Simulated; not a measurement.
# Electron bands of SnS₂

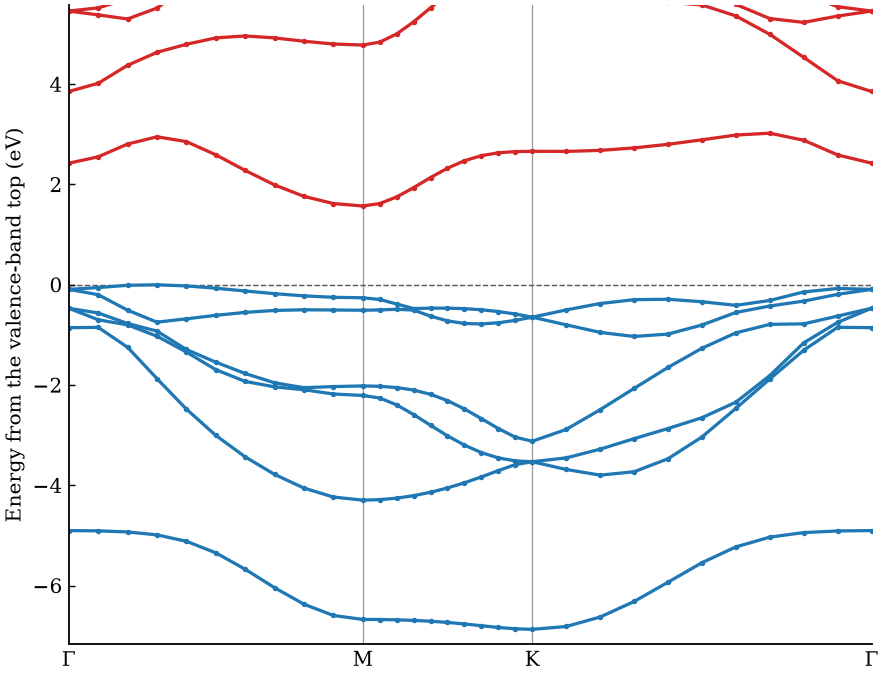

A single layer of SnS₂ with a hexagonal cell, 3.0 Å from its lowest to its highest nuclei, with a = 3.667 Å in the plane. The plot shows bands calculated with the PBE functional (a plane-wave cutoff of 420 eV and 6 × 6 × 1 k-points). Dots are the computed points. Zero is the top of the valence band.

Along this path the valence-band top lies between Γ and M (about 30 % of the way from Γ) and the conduction-band bottom at M. That makes an indirect gap of 1.57 eV. Vertical transitions start at 1.83 eV, at M. The top valence bands (5 of them) reach down to −4.3 eV. A gap of 0.6 eV parts them from the next set. Gaps from PBE tend to fall short of measured ones, often by a third or more. Spin–orbit coupling is left out.

```
point  highest filled (eV)  lowest empty (eV)  difference (eV)
    Γ                −0.09               2.42             2.52
    M                −0.26               1.57             1.83
    K                −0.65               2.66             3.31
```

Run time: 1.9 s on 4 threads of Arm Neoverse V2, shared host (SCF and bands, PBE, SnS2, 3 atoms, k-mesh 6×6×1, cutoff 420 eV).
